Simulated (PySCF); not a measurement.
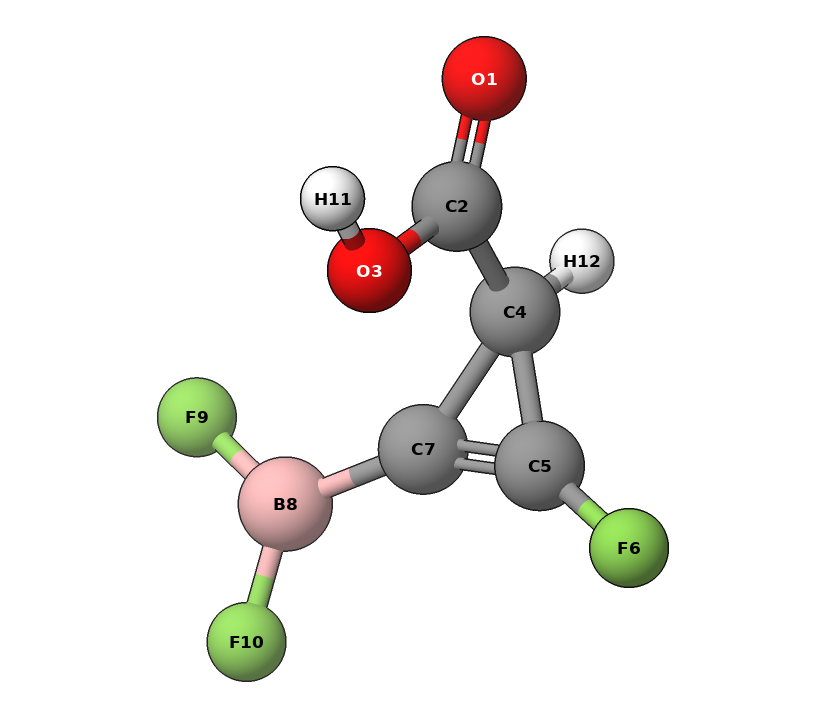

The computed structure is the end point of a GFN2-xTB optimisation. No frequency run is at hand to confirm it as a minimum. Method: B3LYP/pcJ-1 indirect spin-spin coupling, non-relativistic, gas phase (PySCF 2.14.0). Isotopes: 11B, 13C, 19F, 1H, 17O.

Give the spin–spin coupling constants of these pairs, with the number of bonds between them: C7/F10, C7/F9, C2/F6, C2/B8, C5/F10, F6/H12.

```csv
pair,bonds apart,J (Hz)
"C7, F10",2,51.5
"C7, F9",2,56.3
"C2, F6",3,−7.8
"C2, B8",3,−1.0
"C5, F10",3,2.4
"F6, H12",3,−8.2
```

Density functionals are unreliable for couplings to fluorine, so those rows may be far off.

The geometry is semi-empirical. Around B such bond lengths and angles can be off by a tenth of an ångström or more and by several degrees, and values that hang on the shape move with them.

The B3LYP/pcJ-1 indirect spin-spin coupling run behind this (12 atoms in its input) took 1.7 min of wall time on one thread of Arm Neoverse V1, with a peak memory of 1.2 GiB. The host was shared, so the time is rough.
